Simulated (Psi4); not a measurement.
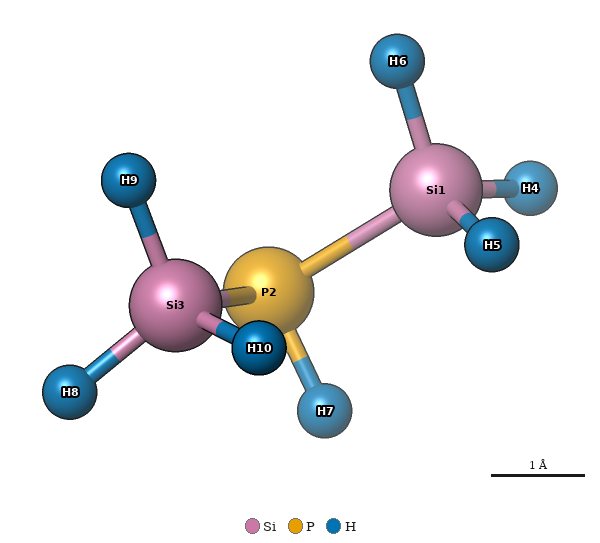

**Figure 1.** The structure (ball-and-stick view, seen at a tilt; atoms are numbered from 1 in the order of the input). Bond lengths as drawn: H–P 1.42 Å, H–Si 1.49 Å and P–Si 2.25 Å.

## Energy and gradient calculation of Si2PH7

The run: energy and gradient calculation of Si2PH7, SMILES [SiH3]P[SiH3]. Method and program: PBE/cc-pVDZ, RKS (Psi4 1.11).

The geometry comes from this level: PBE0-D4/def2-TZVP.

Input file (input.inp)
```
memory 1.6 GB

molecule m {
  0 1
  Si    -1.293600     0.739000    -0.772200
  P     -0.480900    -1.286900    -0.226900
  Si     1.218600    -0.517700     1.031000
  H     -2.304600     0.574000    -1.848800
  H     -0.250300     1.695000    -1.230100
  H     -1.956000     1.292600     0.437500
  H      0.301300    -1.417200    -1.407700
  H      2.134200    -1.647000     1.338800
  H      0.636600    -0.003100     2.298000
  H      1.994800     0.571500     0.380300
  symmetry c1
}

set basis cc-pVDZ
set reference rks
set scf_type df
set soscf true

result, w = gradient("pbe", return_wfn=True)
print_variables()
```

Hardware: 1 thread of Intel Xeon (Sapphire Rapids), 16 GiB of memory available, shared host.

Run as:
```bash
psi4 -i input.inp -o input.out -n 1
```

Output
```
Psi4 1.11 release

gradient() will perform analytic gradient computation.

   => Loading Basis Set <=

    Name: CC-PVDZ
    Role: ORBITAL
    Keyword: BASIS

         ---------------------------------------------------------
                                   SCF
                              RKS Reference
                        1 Threads,   1525 MiB Core
         ---------------------------------------------------------

  ==> Geometry <==

    Molecular point group: c1
    Full point group: C1

    Geometry (in Angstrom), charge = 0, multiplicity = 1:

       Center              X                  Y                   Z               Mass
    ------------   -----------------  -----------------  -----------------  -----------------
         SI          -1.118745956961     1.085817105338    -0.774117716586    27.976926534650
         P           -0.306045956961    -0.940082894662    -0.228817716586    30.973761998420
         SI           1.393454043039    -0.170882894662     1.029082283414    27.976926534650
         H           -2.129745956961     0.920817105338    -1.850717716586     1.007825032230
         H           -0.075445956961     2.041817105338    -1.232017716586     1.007825032230
         H           -1.781145956961     1.639417105338     0.435582283414     1.007825032230
         H            0.476154043039    -1.070382894662    -1.409617716586     1.007825032230
         H            2.309054043039    -1.300182894662     1.336882283414     1.007825032230
         H            0.811454043039     0.343717105338     2.296082283414     1.007825032230
         H            2.169654043039     0.918317105338     0.378382283414     1.007825032230

  Running in c1 symmetry.

  Rotational constants: A =      0.27021  B =      0.08795  C =      0.07071 [cm^-1]
  Rotational constants: A =   8100.72261  B =   2636.61678  C =   2119.72464 [MHz]
  Nuclear repulsion =  200.890499752678608

  Charge       = 0
  Multiplicity = 1
  Electrons    = 50
  Nalpha       = 25
  Nbeta        = 25

  ==> Algorithm <==

  SCF Algorithm Type is DF.
  DIIS enabled.
  MOM disabled.
  Fractional occupation disabled.
  Guess Type is SAD.
  Energy threshold   = 1.00e-08
  Density threshold  = 1.00e-08
  Integral threshold = 1.00e-12

  ==> Primary Basis <==

  Basis Set: CC-PVDZ
    Blend: CC-PVDZ
    Number of shells: 45
    Number of basis functions: 89
    Number of Cartesian functions: 92
    Spherical Harmonics?: true
    Max angular momentum: 2

  ==> DFT Potential <==

   => LibXC <=

    Version 7.1.2

   => Composite Functional: PBE <=

    PBE GGA Exchange-Correlation Functional

    Deriv               =              1
    GGA                 =           TRUE
    Meta                =          FALSE

    Exchange Hybrid     =          FALSE
    MP2 Hybrid          =          FALSE

   => Exchange Functionals <=

    1.0000     XC_GGA_X_PBE

   => Correlation Functionals <=

    1.0000     XC_GGA_C_PBE

   => LibXC Density Thresholds  <==

    XC_GGA_C_PBE:  1.00E-12
    XC_GGA_X_PBE:  1.00E-15

   => Molecular Quadrature <=

    Radial Scheme          =       TREUTLER
    Pruning Scheme         =           NONE
    Nuclear Scheme         =       TREUTLER

    Blocking Scheme        =         OCTREE
    BS radius alpha        =              1
    Pruning alpha          =              1
    Radial Points          =             75
    Spherical Points       =            302
    Total Points           =         215013
    Total Blocks           =           1671
    Max Points             =            256
    Max Functions          =             89
    Weights Tolerance      =       1.00E-15

   => Loading Basis Set <=

    Name: (CC-PVDZ AUX)
    Role: JKFIT
    Keyword: DF_BASIS_SCF

  ==> Integral Setup <==

  DFHelper Memory: AOs need 0.032 GiB; user supplied 0.626 GiB.
  SCF_SUBTYPE=INCORE selected. In-core MEM_DF algorithm will be used.
  Using in-core AOs.

  ==> MemDFJK: Density-Fitted J/K Matrices <==

    J tasked:                   Yes
    K tasked:                    No
    wK tasked:                   No
    Memory [MiB]:               640
    Algorithm:                 Core
    Schwarz Cutoff:           1E-12
    Mask sparsity (%):       0.9595
    Fitting Condition:        1E-10

   => Auxiliary Basis Set <=

  Basis Set: (CC-PVDZ AUX)
    Blend: CC-PVDZ-JKFIT
    Number of shells: 171
    Number of basis functions: 497
    Number of Cartesian functions: 565
    Spherical Harmonics?: true
    Max angular momentum: 3

  Cached 100.0% of DFT collocation blocks in 0.492 [GiB].

  Minimum eigenvalue in the overlap matrix is 8.1273565654E-03.
  Reciprocal condition number of the overlap matrix is 1.8033970530E-03.
    Using symmetric orthogonalization.

  ==> Pre-Iterations <==

  SCF Guess: Superposition of Atomic Densities via on-the-fly atomic UHF (no occupation information).

   -------------------------
    Irrep   Nso     Nmo
   -------------------------
     A         89      89
   -------------------------
    Total      89      89
   -------------------------

  ==> Iterations <==

                           Total Energy        Delta E     RMS |[F,P]|

   @DF-RKS iter SAD:  -923.68019891305869   -9.23680e+02   0.00000e+00
   @DF-RKS iter   1:  -923.94540869785681   -2.65210e-01   3.98725e-03 ADIIS/DIIS
   @DF-RKS iter   2:  -923.96681886881640   -2.14102e-02   3.77926e-03 ADIIS/DIIS
   @DF-RKS iter   3:  -924.05188542752057   -8.50666e-02   7.94682e-04 SOKS, nmicro=5
   @DF-RKS iter   4:  -924.05614323058433   -4.25780e-03   9.74260e-06 SOKS, nmicro=5
   @DF-RKS iter   5:  -924.05614427364503   -1.04306e-06   9.36630e-08 SOKS, nmicro=5
   @DF-RKS iter   6:  -924.05614427371052   -6.54836e-11   1.22803e-09 SOKS, nmicro=conv
  Energy and wave function converged.

  ==> Post-Iterations <==

   Electrons on quadrature grid:
      Ntotal   =   50.0001021591 ; deviation = 1.022e-04

    Orbital Energies [Eh]
    ---------------------

    Doubly Occupied:

       1A    -76.314519     2A    -65.433279     3A    -65.433267
       4A     -6.305459     5A     -5.067487     6A     -5.067469
       7A     -4.523190     8A     -4.522137     9A     -4.519406
      10A     -3.479346    11A     -3.479328    12A     -3.478014
      13A     -3.478006    14A     -3.477914    15A     -3.477905
      16A     -0.595270    17A     -0.488292    18A     -0.463067
      19A     -0.348950    20A     -0.328552    21A     -0.314878
      22A     -0.309107    23A     -0.298982    24A     -0.273303
      25A     -0.232886

    Virtual:

      26A     -0.020158    27A     -0.011368    28A     -0.008942
      29A     -0.007059    30A      0.013397    31A      0.034416
      32A      0.048769    33A      0.050641    34A      0.087256
      35A      0.189237    36A      0.201382    37A      0.209724
      38A      0.233299    39A      0.236714    40A      0.240533
      41A      0.253067    42A      0.259239    43A      0.280067
      44A      0.323476    45A      0.336260    46A      0.344766
      47A      0.382136    48A      0.399686    49A      0.425467
      50A      0.425850    51A      0.444040    52A      0.445600
      53A      0.481581    54A      0.497015    55A      0.533961
      56A      0.536233    57A      0.583352    58A      0.591533
      59A      0.610124    60A      0.656639    61A      0.709503
      62A      0.774077    63A      0.806191    64A      0.857058
      65A      0.870078    66A      0.887997    67A      0.909294
      68A      0.926887    69A      1.168038    70A      1.169300
      71A      1.308953    72A      1.310287    73A      1.336019
      74A      1.350276    75A      1.401840    76A      1.408653
      77A      1.468106    78A      1.472483    79A      1.574773
      80A      1.581054    81A      1.587266    82A      1.600831
      83A      1.775805    84A      1.809833    85A      1.893534
      86A      1.897961    87A      1.926682    88A      1.931641
      89A      1.937343

    Final Occupation by Irrep:
              A
    DOCC [    25 ]
    NA   [    25 ]
    NB   [    25 ]

  @DF-RKS Final Energy:  -924.05614427371052

   => Energetics <=

    Nuclear Repulsion Energy =            200.8904997526786076
    One-Electron Energy =               -1678.8816161239901703
    Two-Electron Energy =                 621.0929906087620793
    DFT Exchange-Correlation Energy =     -67.1580185111609467
    Empirical Dispersion Energy =           0.0000000000000000
    VV10 Nonlocal Energy =                  0.0000000000000000
    Total Energy =                       -924.0561442737105153

Computation Completed

Properties will be evaluated at   0.000000,   0.000000,   0.000000 [a0]

Properties computed using the SCF density matrix

 Multipole Moments:

 ------------------------------------------------------------------------------------
     Multipole            Electronic (a.u.)      Nuclear  (a.u.)        Total (a.u.)
 ------------------------------------------------------------------------------------

 L = 1.  Multiply by 2.5417464519 to convert [e a0] to [Debye]
 Dipole X            :         -1.7899569            1.9562486            0.1662916
 Dipole Y            :         -4.0209176            4.1599586            0.1390409
 Dipole Z            :         -0.3082123            0.1735036           -0.1347086
 Magnitude           :                                                    0.2552092

 ------------------------------------------------------------------------------------

	total time  =         22 seconds =       0.37 minutes

         ------------------------------------------------------------
                                   SCF GRAD
         ------------------------------------------------------------

  ==> Geometry <==

    Molecular point group: c1
    Full point group: C1

    Geometry (in Angstrom), charge = 0, multiplicity = 1:

       Center              X                  Y                   Z               Mass
    ------------   -----------------  -----------------  -----------------  -----------------
         SI          -1.118745956961     1.085817105338    -0.774117716586    27.976926534650
         P           -0.306045956961    -0.940082894662    -0.228817716586    30.973761998420
         SI           1.393454043039    -0.170882894662     1.029082283414    27.976926534650
         H           -2.129745956961     0.920817105338    -1.850717716586     1.007825032230
         H           -0.075445956961     2.041817105338    -1.232017716586     1.007825032230
         H           -1.781145956961     1.639417105338     0.435582283414     1.007825032230
         H            0.476154043039    -1.070382894662    -1.409617716586     1.007825032230
         H            2.309054043039    -1.300182894662     1.336882283414     1.007825032230
         H            0.811454043039     0.343717105338     2.296082283414     1.007825032230
         H            2.169654043039     0.918317105338     0.378382283414     1.007825032230

  Nuclear repulsion =  200.890499752678608

  ==> Basis Set <==

  Basis Set: CC-PVDZ
    Blend: CC-PVDZ
    Number of shells: 45
    Number of basis functions: 89
    Number of Cartesian functions: 92
    Spherical Harmonics?: true
    Max angular momentum: 2

  ==> DFJKGrad: Density-Fitted SCF Gradients <==

    Gradient:                    1
    J tasked:                  Yes
    K tasked:                   No
    wK tasked:                  No
    Integrals threads:           1
    Memory [MiB]:             1144
    Schwarz Cutoff:          1E-12
    Fitting Condition:       1E-10

   => Auxiliary Basis Set <=

  Basis Set: (CC-PVDZ AUX)
    Blend: CC-PVDZ-JKFIT
    Number of shells: 171
    Number of basis functions: 497
    Number of Cartesian functions: 565
    Spherical Harmonics?: true
    Max angular momentum: 3

  ==> DFT Potential <==

   => LibXC <=

    Version 7.1.2

   => Composite Functional: PBE <=

    PBE GGA Exchange-Correlation Functional

    Deriv               =              1
    GGA                 =           TRUE
    Meta                =          FALSE

    Exchange Hybrid     =          FALSE
    MP2 Hybrid          =          FALSE

   => Exchange Functionals <=

    1.0000     XC_GGA_X_PBE

   => Correlation Functionals <=

    1.0000     XC_GGA_C_PBE

   => LibXC Density Thresholds  <==

    XC_GGA_C_PBE:  1.00E-12
    XC_GGA_X_PBE:  1.00E-15

   => Molecular Quadrature <=

    Radial Scheme          =       TREUTLER
    Pruning Scheme         =           NONE
    Nuclear Scheme         =       TREUTLER

    Blocking Scheme        =         OCTREE
    BS radius alpha        =              1
    Pruning alpha          =              1
    Radial Points          =             75
    Spherical Points       =            302
    Total Points           =         215013
    Total Blocks           =           1671
    Max Points             =            256
    Max Functions          =             89
    Weights Tolerance      =       1.00E-15

  -Total Gradient:
     Atom            X                  Y                   Z
    ------   -----------------  -----------------  -----------------
       1       -0.000282717846    -0.000267671973     0.000664897493
       2        0.008930076701     0.009577915821    -0.005771281568
       3       -0.000652983609    -0.000106607454     0.000398477374
       4        0.005573054842     0.000838627800     0.005716836133
       5       -0.005391872350    -0.005515486941     0.002548387627
       6        0.003633825440    -0.002939640336    -0.006274663591
       7       -0.005308215836     0.000884150984     0.008002788945
       8       -0.004912876436     0.006087574677    -0.001816836738
       9        0.002948513689    -0.002593764524    -0.006739594079
      10       -0.004475357750    -0.005949709290     0.003196070776

	total time  =          3 seconds =       0.05 minutes

  Variable Map:
  ----------------------------------------------------------------------------
  "CURRENT ENERGY"              =>    -924.056144273711
  "CURRENT REFERENCE ENERGY"    =>    -924.056144273711
  "DD SOLVATION ENERGY"         =>       0.000000000000
  "DFT FUNCTIONAL TOTAL ENERGY" =>    -924.056144273711
  "DFT TOTAL ENERGY"            =>    -924.056144273711
  "DFT VV10 ENERGY"             =>       0.000000000000
  "DFT XC ENERGY"               =>     -67.158018511161
  "GRID ELECTRONS ALPHA"        =>      25.000051079569
  "GRID ELECTRONS BETA"         =>      25.000051079569
  "GRID ELECTRONS TOTAL"        =>      50.000102159138
  "NUCLEAR REPULSION ENERGY"    =>     200.890499752679
  "ONE-ELECTRON ENERGY"         =>   -1678.881616123990
  "PCM POLARIZATION ENERGY"     =>       0.000000000000
  "PE ENERGY"                   =>       0.000000000000
  "SCF ITERATION ENERGY"        =>    -924.056144273711
  "SCF ITERATIONS"              =>       6.000000000000
  "SCF TOTAL ENERGY"            =>    -924.056144273711
  "TWO-ELECTRON ENERGY"         =>     621.092990608762
  "XC GRID RADIAL POINTS"       =>      75.000000000000
  "XC GRID SPHERICAL POINTS"    =>     302.000000000000
  "XC GRID TOTAL POINTS"        =>  215013.000000000000

  Array Variable Map:
  ----------------------------------------------------------------------------
  "CURRENT DIPOLE"              =>       0.166291644779 ... -0.134708630518 1 by 3
  "CURRENT GRADIENT"            =>      -0.000282717846 ... 0.003196070776 10 by 3
  "DFT TOTAL GRADIENT"          =>      -0.000282717846 ... 0.003196070776 10 by 3
  "SCF DIPOLE"                  =>       0.166291644779 ... -0.134708630518 1 by 3
  "SCF TOTAL ENERGIES"          =>    -923.680198913059 ... -924.056144273711 1 by 7
  "SCF TOTAL GRADIENT"          =>      -0.000282717846 ... 0.003196070776 10 by 3

    Psi4 run time: 0:00:24.12
```

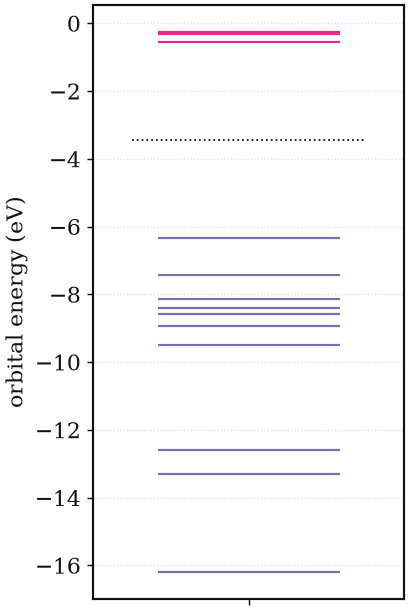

**Figure 2.** Orbital energies near the frontier; the dotted line parts filled from empty levels, and levels within 0.02 eV of each other stand side by side. Highest filled −6.34 eV, lowest empty −0.55 eV, 5.79 eV apart.

Summary

| quantity | value |
| --- | --- |
| outcome | converged |
| total energy | −924.056144 hartree |
| basis functions | 89 |
| largest force | 0.736 eV/Å |
| HOMO | −6.34 eV |
| LUMO | −0.55 eV |
| dipole moment | 0.65 D |
| wall time | 25 s |
| peak memory | 0.77 GiB |
